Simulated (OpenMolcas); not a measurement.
## C2H4AlCl (SMILES C=[CH][AlH][Cl]): the vertical energy of the triplet above the singlet, rung by rung

The species is C2H4AlCl (8 atoms), meant as a singlet with charge 0. As SMILES, `C=[CH][AlH][Cl]`. Geometry: relaxed at PBE0-D4/def2-TZVP. This is one conformer, not always the lowest.

Each level gives the vertical energy of the triplet above the singlet (eV). The values are calculated.

```csv
level,kind,program,value (eV),CPU time (all runs)
HF/def2-SVP,Hartree–Fock,OpenMolcas,3.15,19 s
SVWN5/def2-SVP,LDA,OpenMolcas,4.30,1.8 min
BLYP/def2-SVP,GGA,OpenMolcas,4.10,3 min
TPSS/def2-SVP,meta-GGA,OpenMolcas,3.94,2.5 min
r2SCAN/def2-SVP,meta-GGA,OpenMolcas,3.78,2.2 min
B3LYP/def2-SVP,global hybrid,OpenMolcas,4.04,1.8 min
BHLYP/def2-SVP,global hybrid,OpenMolcas,3.87,90 s
M06-2X/def2-SVP,hybrid meta-GGA,OpenMolcas,4.13,2.1 min
```

The values span 3.15 to 4.30 eV. The upper state's dipole differs much between rows, so they may not all be the same state. CPU times are rough (shared hosts, several kinds of processor and program).

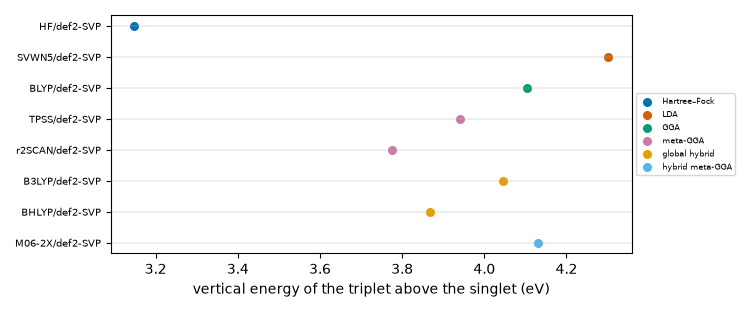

The values of the table, level by level.

Hardware used for the timed runs behind this: one thread of AMD EPYC 7R43 (Zen 3). The machines were shared with other jobs.
